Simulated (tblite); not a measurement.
**C3H8F2Si3: geometry relaxation (part 1 of 2)**

System: C3H8F2Si3.
Method: GFN2-xTB geometry optimisation, gas phase (tblite 0.8.0).

It belongs to a series of runs on one base structure; here: H on C replaced by ethynyl.

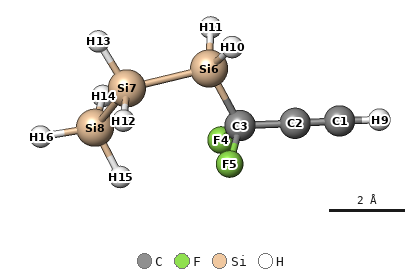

Fig. 1: The structure as given in the input (ball-and-stick view, seen at a tilt; atoms are numbered from 1 in the order of the input).

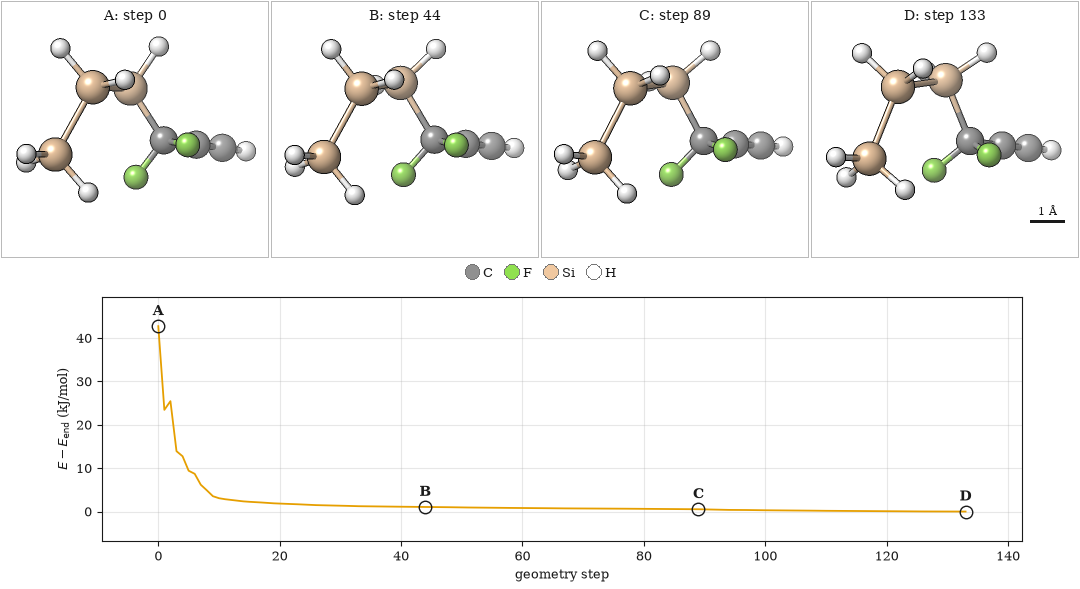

Fig. 2: Frames of the relaxation (ball-and-stick view, seen at a tilt) above the curves, on which the letters mark them (steps are counted from 0).

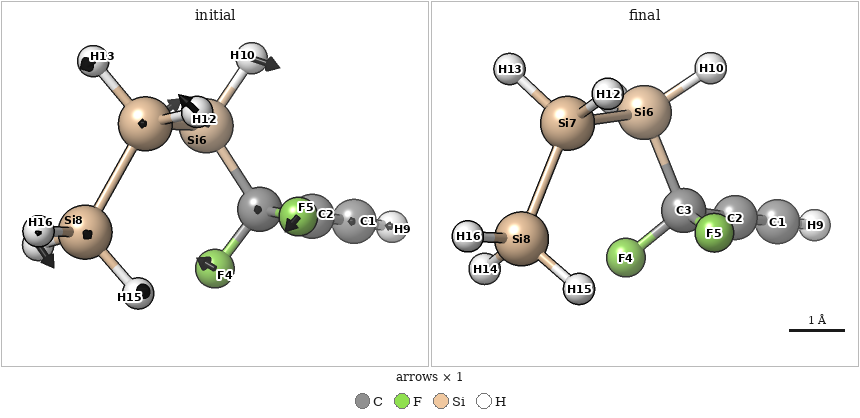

Fig. 3: Before (left) and after (right) the relaxation, at one scale (ball-and-stick view, seen at a tilt). The black arrows give the displacements, at true length. The largest move after the best rigid fit is that of H11, 0.72 Å. By element the largest moves are H 0.72 Å, F 0.46 Å, Si 0.30 Å, C 0.15 Å. Among the contacts that change: C3–Si6 1.824 → 1.955 Å, Si7–Si8 2.288 → 2.327 Å, C2–C3 1.479 → 1.440 Å, Si6–H10 1.501 → 1.468 Å. Among the angles that change: Si7–Si6–H10 108.5° → 121.1°, C3–Si6–H10 113.1° → 102.1°, Si7–Si6–H11 109.1° → 119.1°. Over 133 geometry steps the energy falls by 42.7 kJ/mol. The largest force component goes from 2.8 to 0.009 eV/Å. (Atoms are counted from 1 in the order of the input.)

These pictures come from the run below.

Input file
```
{"job": {"kind": "relax", "xc": "GFN2-xTB", "basis": "xTB"}, "charge": 0, "multiplicity": 1}
C     -3.612500    -1.329900    -1.160500
C     -2.584500    -0.779800    -0.912900
C     -1.302200    -0.112900    -0.599000
F     -0.595000    -0.032800    -1.766900
F     -1.594400     1.178200    -0.256800
Si    -0.281800    -0.878000     0.705600
Si     1.435500     0.574700     1.185900
Si     2.455200     1.118900    -0.789000
H     -4.541500    -1.805600    -1.391800
H     -1.046200    -1.146400     1.969600
H      0.292400    -2.195400     0.288100
H      0.920500     1.785200     1.885800
H      2.399900    -0.084100     2.123900
H      2.864000    -0.122900    -1.512200
H      1.523000     1.901200    -1.656300
H      3.660000     1.938600    -0.534300
```

The first line tells a small driver script what to run in tblite; the rest is the geometry in Å.

Launch command:
```bash
OMP_NUM_THREADS=1 python <driver script> task.json out
```

The program's output
```
step      E/eV     max force
  0    -681.28428    3.712
  1    -681.48433    3.414
  2    -681.46350    5.562
  3    -681.58302    0.444
  4    -681.59517    0.405
  5    -681.62972    0.252
  6    -681.63716    0.243
  7    -681.66322    0.338
  8    -681.67661    0.360
  9    -681.69064    0.244
 10    -681.69542    0.132
 11    -681.69783    0.093
 12    -681.69957    0.141
 13    -681.70139    0.136
 14    -681.70295    0.083
 15    -681.70401    0.075
 16    -681.70478    0.092
 17    -681.70567    0.125
 18    -681.70667    0.112
 19    -681.70761    0.074
 20    -681.70831    0.057
 21    -681.70882    0.068
 22    -681.70932    0.068
 23    -681.70993    0.067
 24    -681.71066    0.078
 25    -681.71138    0.063
 26    -681.71193    0.060
 27    -681.71225    0.050
 28    -681.71248    0.040
 29    -681.71275    0.044
 30    -681.71315    0.066
 31    -681.71367    0.081
 32    -681.71418    0.084
 33    -681.71452    0.056
 34    -681.71473    0.039
 35    -681.71490    0.039
 36    -681.71506    0.035
 37    -681.71523    0.037
 38    -681.71542    0.033
 39    -681.71560    0.040
 40    -681.71575    0.030
 41    -681.71588    0.029
 42    -681.71600    0.031
 43    -681.71613    0.034
 44    -681.71628    0.039
 45    -681.71642    0.032
 46    -681.71657    0.034
 47    -681.71674    0.037
 48    -681.71697    0.048
 49    -681.71724    0.045
 50    -681.71747    0.040
 51    -681.71761    0.027
 52    -681.71770    0.022
 53    -681.71780    0.028
 54    -681.71796    0.042
 55    -681.71818    0.052
 56    -681.71839    0.039
 57    -681.71854    0.032
 58    -681.71863    0.025
 59    -681.71871    0.026
 60    -681.71880    0.022
 61    -681.71890    0.024
 62    -681.71900    0.032
 63    -681.71914    0.035
 64    -681.71932    0.035
 65    -681.71952    0.038
 66    -681.71967    0.026
 67    -681.71975    0.021
 68    -681.71980    0.026
 69    -681.71989    0.032
 70    -681.72002    0.043
 71    -681.72017    0.038
 72    -681.72026    0.017
 73    -681.72029    0.012
 74    -681.72031    0.011
 75    -681.72034    0.021
 76    -681.72041    0.029
 77    -681.72050    0.030
 78    -681.72059    0.019
 79    -681.72065    0.015
 80    -681.72068    0.015
 81    -681.72072    0.017
 82    -681.72079    0.021
 83    -681.72091    0.025
 84    -681.72109    0.029
 85    -681.72126    0.026
 86    -681.72141    0.023
 87    -681.72155    0.027
 88    -681.72166    0.029
 89    -681.72180    0.031
 90    -681.72212    0.042
 91    -681.72258    0.039
 92    -681.72297    0.042
 93    -681.72323    0.023
 94    -681.72336    0.022
 95    -681.72341    0.015
 96    -681.72347    0.016
 97    -681.72363    0.024
 98    -681.72387    0.022
 99    -681.72409    0.025
100    -681.72421    0.023
101    -681.72431    0.022
102    -681.72440    0.025
103    -681.72450    0.027
104    -681.72462    0.022
105    -681.72477    0.023
106    -681.72489    0.078
107    -681.72501    0.096
108    -681.72519    0.031
109    -681.72543    0.041
110    -681.72551    0.032
111    -681.72559    0.020
112    -681.72566    0.021
113    -681.72577    0.034
114    -681.72590    0.039
115    -681.72602    0.031
116    -681.72615    0.032
117    -681.72622    0.023
118    -681.72628    0.017
119    -681.72635    0.022
120    -681.72643    0.025
121    -681.72652    0.029
122    -681.72666    0.034
123    -681.72682    0.036
124    -681.72695    0.028
125    -681.72703    0.016
126    -681.72708    0.014
127    -681.72711    0.013
128    -681.72715    0.017
129    -681.72719    0.017
130    -681.72723    0.022
131    -681.72727    0.020
132    -681.72730    0.011
133    -681.72732    0.009
```

Trajectory as extended XYZ (Å, eV, eV/Å), 30 of the 134 frames kept, from step=0 to step=133
```
16
Properties=species:S:1:pos:R:3:forces:R:3 step=0 energy=-681.28428
C    -3.6125   -1.3299   -1.1605   -1.0120  -0.4960  -0.2600
C    -2.5845   -0.7798   -0.9129    1.0020   0.3510   0.3730
C    -1.3022   -0.1129   -0.5990   -2.5670   0.0680  -1.8250
F    -0.5950   -0.0328   -1.7669    0.3430   0.1470  -0.2110
F    -1.5944    1.1782   -0.2568    0.1300   0.4320   0.0740
Si   -0.2818   -0.8780    0.7056    1.7880  -1.6600   2.7970
Si    1.4355    0.5747    1.1859    0.1850   0.2270   0.4420
Si    2.4552    1.1189   -0.7890    0.2170   0.2480  -0.6430
H    -4.5415   -1.8056   -1.3918    0.6120   0.2940   0.1610
H    -1.0462   -1.1464    1.9696   -0.1040   0.0390  -0.7350
H     0.2924   -2.1954    0.2881   -0.5130   0.4230  -0.1230
H     0.9205    1.7852    1.8858    0.1510  -0.3120  -0.0510
H     2.3999   -0.0841    2.1239   -0.4010   0.2040  -0.1950
H     2.8640   -0.1229   -1.5122   -0.0990   0.4400   0.1550
H     1.5230    1.9012   -1.6563    0.4420  -0.2710   0.2330
H     3.6600    1.9386   -0.5343   -0.1740  -0.1340  -0.1920
16
Properties=species:S:1:pos:R:3:forces:R:3 step=5 energy=-681.62972
C    -3.6274   -1.3325   -1.1664    0.0920   0.0530   0.0250
C    -2.5907   -0.7855   -0.9143    0.0730  -0.0870   0.1210
C    -1.3353   -0.1285   -0.6075   -0.1730   0.0590  -0.1460
F    -0.5850   -0.0221   -1.7677    0.0330  -0.1040   0.2040
F    -1.5849    1.1912   -0.2647    0.0660  -0.1390   0.0650
Si   -0.2122   -0.9142    0.8069   -0.1270  -0.0820   0.0220
Si    1.4690    0.6057    1.1865   -0.0250  -0.0170  -0.0380
Si    2.4685    1.1349   -0.8147    0.0880   0.0670   0.0620
H    -4.5376   -1.8110   -1.3858    0.0750   0.0280   0.0230
H    -1.1029   -1.1661    1.9439   -0.1630  -0.0940  -0.1680
H     0.2478   -2.2003    0.2619   -0.2110   0.0510  -0.0260
H     0.9314    1.7667    1.8959    0.0060   0.0700   0.1140
H     2.3745   -0.0663    2.1240    0.0640   0.0270   0.1250
H     2.8606   -0.0866   -1.5069    0.0690  -0.0760  -0.1060
H     1.5582    1.8888   -1.6522   -0.0480   0.1350  -0.1790
H     3.6585    1.9347   -0.5598    0.1820   0.1080  -0.0970
16
Properties=species:S:1:pos:R:3:forces:R:3 step=9 energy=-681.69064
C    -3.6234   -1.3264   -1.1655    0.0540  -0.0260   0.0520
C    -2.5790   -0.8096   -0.8868   -0.0410   0.0020   0.0020
C    -1.3367   -0.1457   -0.5841    0.1500   0.0190   0.1210
F    -0.5629   -0.0486   -1.7214    0.1070  -0.1100  -0.0950
F    -1.5680    1.1725   -0.2503   -0.1090   0.1300   0.0940
Si   -0.2254   -0.9238    0.8414   -0.1030   0.0590  -0.0890
Si    1.4851    0.6226    1.1802   -0.1590  -0.1380   0.1240
Si    2.5003    1.1686   -0.8297   -0.0150   0.0140  -0.1290
H    -4.5265   -1.8167   -1.3758   -0.0120  -0.0030  -0.0070
H    -1.2147   -1.2194    1.8871    0.0070  -0.0270  -0.0460
H     0.1484   -2.2063    0.2290   -0.0330  -0.0090   0.0540
H     0.9445    1.7690    1.9374    0.0310  -0.0520  -0.0710
H     2.3730   -0.0390    2.1612    0.0020   0.0520  -0.0630
H     2.8786   -0.0696   -1.5311    0.0120   0.1130   0.0480
H     1.5844    1.9158   -1.6977    0.1340  -0.0120   0.0670
H     3.7148    1.9655   -0.6149   -0.0270  -0.0100  -0.0620
16
Properties=species:S:1:pos:R:3:forces:R:3 step=14 energy=-681.70295
C    -3.6135   -1.3328   -1.1540    0.0140  -0.0150   0.0240
C    -2.5730   -0.8058   -0.8797   -0.0010   0.0170  -0.0110
C    -1.3298   -0.1374   -0.5769   -0.0550  -0.0260   0.0030
F    -0.5479   -0.0673   -1.7151   -0.0090   0.0630   0.0470
F    -1.5785    1.1806   -0.2413    0.0420   0.0030  -0.0710
Si   -0.2401   -0.9245    0.8415   -0.0570  -0.0570   0.0060
Si    1.4682    0.6055    1.1818    0.0370   0.0180  -0.0440
Si    2.5013    1.1733   -0.8282   -0.0250  -0.0040   0.0600
H    -4.5205   -1.8154   -1.3736    0.0490   0.0100   0.0210
H    -1.2369   -1.2346    1.8715   -0.0290  -0.0100   0.0230
H     0.1249   -2.2103    0.2341   -0.0050  -0.0220   0.0200
H     0.9493    1.7616    1.9306   -0.0300   0.0070  -0.0330
H     2.3754   -0.0278    2.1563    0.0270  -0.0240  -0.0180
H     2.8877   -0.0511   -1.5310    0.0320  -0.0360  -0.0230
H     1.6086    1.9268   -1.7003   -0.0080   0.0560  -0.0160
H     3.7170    1.9681   -0.6368    0.0180   0.0210   0.0130
16
Properties=species:S:1:pos:R:3:forces:R:3 step=18 energy=-681.70667
C    -3.6066   -1.3397   -1.1431   -0.0220  -0.0060  -0.0060
C    -2.5714   -0.7993   -0.8800    0.0030   0.0040  -0.0020
C    -1.3324   -0.1346   -0.5725    0.0500   0.0510  -0.0120
F    -0.5419   -0.0623   -1.7033    0.0370  -0.0110  -0.0270
F    -1.5747    1.1869   -0.2523    0.0060   0.0320   0.0310
Si   -0.2541   -0.9341    0.8467    0.0260   0.0230   0.0290
Si    1.4655    0.5985    1.1754   -0.0400  -0.0380   0.0180
Si    2.4998    1.1753   -0.8228    0.0490   0.0140  -0.1000
H    -4.5119   -1.8165   -1.3684   -0.0450  -0.0520   0.0070
H    -1.2563   -1.2445    1.8717   -0.0190  -0.0020   0.0250
H     0.1126   -2.2200    0.2407   -0.0130  -0.0170   0.0110
H     0.9442    1.7581    1.9176   -0.0280   0.0000  -0.0230
H     2.3813   -0.0281    2.1472    0.0070  -0.0220  -0.0200
H     2.8979   -0.0455   -1.5332   -0.0040   0.0110   0.0070
H     1.6215    1.9429   -1.7014   -0.0050   0.0110   0.0170
H     3.7186    1.9720   -0.6432   -0.0020   0.0010   0.0450
16
Properties=species:S:1:pos:R:3:forces:R:3 step=23 energy=-681.70993
C    -3.6033   -1.3448   -1.1351    0.0300   0.0270  -0.0040
C    -2.5706   -0.7911   -0.8832   -0.0110   0.0070  -0.0180
C    -1.3288   -0.1240   -0.5737   -0.0220  -0.0560   0.0240
F    -0.5280   -0.0594   -1.6992   -0.0200   0.0000   0.0250
F    -1.5675    1.1991   -0.2542    0.0200  -0.0370  -0.0020
Si   -0.2641   -0.9393    0.8567   -0.0400   0.0090  -0.0350
Si    1.4596    0.5873    1.1660    0.0320   0.0270  -0.0200
Si    2.5054    1.1791   -0.8323   -0.0230   0.0030   0.0210
H    -4.5084   -1.8297   -1.3582    0.0570   0.0060   0.0350
H    -1.2737   -1.2505    1.8786    0.0150   0.0230  -0.0180
H     0.0981   -2.2299    0.2532   -0.0290   0.0180   0.0160
H     0.9305    1.7527    1.8971    0.0010  -0.0300  -0.0140
H     2.3873   -0.0361    2.1311   -0.0240   0.0030  -0.0200
H     2.9072   -0.0418   -1.5374    0.0000   0.0120  -0.0260
H     1.6283    1.9615   -1.6992    0.0070  -0.0100   0.0020
H     3.7204    1.9759   -0.6311    0.0070  -0.0030   0.0350
16
Properties=species:S:1:pos:R:3:forces:R:3 step=28 energy=-681.71248
C    -3.5970   -1.3435   -1.1312   -0.0100  -0.0180   0.0000
C    -2.5680   -0.7810   -0.8890    0.0120  -0.0110   0.0180
C    -1.3272   -0.1234   -0.5718    0.0090   0.0180  -0.0100
F    -0.5184   -0.0616   -1.6910    0.0060   0.0020  -0.0120
F    -1.5561    1.2001   -0.2506    0.0010   0.0130  -0.0010
Si   -0.2761   -0.9383    0.8602    0.0240  -0.0200   0.0090
Si    1.4586    0.5811    1.1488   -0.0240  -0.0140  -0.0040
Si    2.5095    1.1840   -0.8376    0.0020  -0.0020   0.0150
H    -4.4944   -1.8446   -1.3389   -0.0200  -0.0080  -0.0040
H    -1.2871   -1.2470    1.8797   -0.0010   0.0400   0.0050
H     0.0733   -2.2350    0.2680   -0.0080  -0.0220  -0.0120
H     0.9179    1.7401    1.8767    0.0050   0.0130   0.0190
H     2.3847   -0.0431    2.1116   -0.0040  -0.0050   0.0100
H     2.9143   -0.0313   -1.5502    0.0050   0.0190  -0.0310
H     1.6359    1.9752   -1.6982    0.0060   0.0030  -0.0170
H     3.7226    1.9771   -0.6073   -0.0010  -0.0070   0.0130
16
Properties=species:S:1:pos:R:3:forces:R:3 step=32 energy=-681.71418
C    -3.5920   -1.3479   -1.1277    0.0070  -0.0120   0.0200
C    -2.5648   -0.7807   -0.8866   -0.0080  -0.0030   0.0040
C    -1.3233   -0.1218   -0.5710   -0.0100  -0.0060  -0.0230
F    -0.5129   -0.0606   -1.6887    0.0080  -0.0150  -0.0330
F    -1.5463    1.2026   -0.2510   -0.0210   0.0010   0.0140
Si   -0.2782   -0.9455    0.8606   -0.0390  -0.0100  -0.0240
Si    1.4486    0.5729    1.1405    0.0690   0.0470   0.0070
Si    2.5116    1.1868   -0.8386   -0.0290  -0.0040   0.0170
H    -4.4890   -1.8558   -1.3256    0.0120   0.0140  -0.0070
H    -1.2942   -1.2225    1.8820   -0.0100   0.0090   0.0260
H     0.0520   -2.2488    0.2729   -0.0070  -0.0230  -0.0010
H     0.9133    1.7350    1.8710    0.0050  -0.0110   0.0020
H     2.3781   -0.0493    2.1016    0.0000  -0.0050   0.0130
H     2.9204   -0.0121   -1.5742    0.0130  -0.0090  -0.0150
H     1.6463    1.9828   -1.7031    0.0040   0.0220  -0.0040
H     3.7228    1.9737   -0.5828    0.0060   0.0050   0.0060
16
Properties=species:S:1:pos:R:3:forces:R:3 step=37 energy=-681.71523
C    -3.5883   -1.3537   -1.1207   -0.0130  -0.0090   0.0010
C    -2.5636   -0.7798   -0.8864    0.0040  -0.0040  -0.0140
C    -1.3220   -0.1218   -0.5755    0.0040  -0.0030   0.0010
F    -0.5118   -0.0626   -1.6940   -0.0160   0.0050  -0.0070
F    -1.5456    1.2018   -0.2508    0.0020  -0.0030  -0.0140
Si   -0.2832   -0.9486    0.8572    0.0280   0.0050   0.0230
Si    1.4519    0.5719    1.1382   -0.0160  -0.0290  -0.0130
Si    2.5108    1.1883   -0.8405    0.0070   0.0040   0.0090
H    -4.4851   -1.8592   -1.3208   -0.0160  -0.0070  -0.0030
H    -1.2983   -1.2064    1.8880    0.0160   0.0080  -0.0170
H     0.0378   -2.2600    0.2768   -0.0210   0.0190   0.0180
H     0.9124    1.7311    1.8692    0.0080  -0.0030   0.0050
H     2.3764   -0.0544    2.1008    0.0090  -0.0030   0.0130
H     2.9258   -0.0017   -1.5881    0.0030  -0.0070   0.0000
H     1.6537    1.9926   -1.7052   -0.0030   0.0220   0.0010
H     3.7217    1.9716   -0.5692    0.0040   0.0050  -0.0040
16
Properties=species:S:1:pos:R:3:forces:R:3 step=41 energy=-681.71588
C    -3.5872   -1.3602   -1.1139   -0.0100   0.0010  -0.0140
C    -2.5631   -0.7809   -0.8904   -0.0040  -0.0250   0.0140
C    -1.3206   -0.1240   -0.5790   -0.0100   0.0010  -0.0050
F    -0.5149   -0.0635   -1.7005    0.0090   0.0020   0.0040
F    -1.5445    1.1993   -0.2540    0.0050   0.0080  -0.0080
Si   -0.2828   -0.9482    0.8582   -0.0170   0.0090  -0.0210
Si    1.4539    0.5652    1.1350    0.0200   0.0090   0.0060
Si    2.5122    1.1912   -0.8430   -0.0020   0.0030   0.0090
H    -4.4846   -1.8638   -1.3169   -0.0100  -0.0060   0.0040
H    -1.2990   -1.1911    1.8895   -0.0020   0.0060   0.0040
H     0.0188   -2.2656    0.2854    0.0010  -0.0080   0.0080
H     0.9143    1.7250    1.8679    0.0140  -0.0150  -0.0070
H     2.3768   -0.0593    2.1027   -0.0010   0.0030  -0.0120
H     2.9309    0.0067   -1.5988   -0.0060   0.0040   0.0080
H     1.6605    2.0067   -1.7049    0.0040   0.0010   0.0170
H     3.7217    1.9714   -0.5583    0.0110   0.0080  -0.0070
16
Properties=species:S:1:pos:R:3:forces:R:3 step=46 energy=-681.71657
C    -3.5907   -1.3660   -1.1137    0.0010   0.0060  -0.0090
C    -2.5643   -0.7903   -0.8902   -0.0020   0.0240  -0.0080
C    -1.3233   -0.1260   -0.5851    0.0040  -0.0060   0.0050
F    -0.5174   -0.0647   -1.7064   -0.0080  -0.0180  -0.0060
F    -1.5453    1.1982   -0.2624   -0.0310  -0.0090  -0.0110
Si   -0.2856   -0.9442    0.8535    0.0090  -0.0210   0.0220
Si    1.4610    0.5593    1.1324   -0.0130  -0.0050  -0.0130
Si    2.5160    1.1960   -0.8415    0.0140   0.0080   0.0120
H    -4.4893   -1.8700   -1.3130    0.0080  -0.0030   0.0080
H    -1.2984   -1.1736    1.8918   -0.0050   0.0150  -0.0020
H     0.0027   -2.2721    0.2972    0.0060   0.0040  -0.0010
H     0.9223    1.7161    1.8666   -0.0010   0.0170   0.0110
H     2.3798   -0.0642    2.1024    0.0120  -0.0160  -0.0060
H     2.9320    0.0152   -1.6031   -0.0030  -0.0020  -0.0040
H     1.6673    2.0210   -1.6959   -0.0100   0.0020   0.0070
H     3.7257    1.9742   -0.5536    0.0190   0.0060  -0.0040
16
Properties=species:S:1:pos:R:3:forces:R:3 step=50 energy=-681.71747
C    -3.5940   -1.3715   -1.1170   -0.0010  -0.0080   0.0150
C    -2.5676   -0.7965   -0.8922    0.0010  -0.0090  -0.0190
C    -1.3263   -0.1308   -0.5926   -0.0020  -0.0050   0.0080
F    -0.5217   -0.0742   -1.7149   -0.0040  -0.0130   0.0030
F    -1.5558    1.1937   -0.2779    0.0080   0.0050   0.0030
Si   -0.2893   -0.9439    0.8521   -0.0070   0.0130   0.0010
Si    1.4669    0.5496    1.1254    0.0060   0.0190   0.0350
Si    2.5279    1.2068   -0.8379   -0.0210  -0.0060   0.0140
H    -4.4917   -1.8820   -1.3016   -0.0030   0.0020  -0.0100
H    -1.3026   -1.1408    1.8961   -0.0080   0.0040   0.0030
H    -0.0206   -2.2835    0.3143    0.0070   0.0100  -0.0030
H     0.9332    1.7071    1.8665    0.0060  -0.0100  -0.0020
H     2.3868   -0.0780    2.0950   -0.0120  -0.0080  -0.0310
H     2.9324    0.0311   -1.6122    0.0120  -0.0050  -0.0130
H     1.6757    2.0419   -1.6787   -0.0080   0.0070  -0.0010
H     3.7389    1.9799   -0.5453    0.0260   0.0040  -0.0030
```

Cost: the GFN2-xTB geometry optimisation behind this (16 atoms in its input) took 2 s (wall time) on one thread of Arm Neoverse N1, with a peak memory of 0.18 GiB. The host was shared with other jobs, which can slow a run.
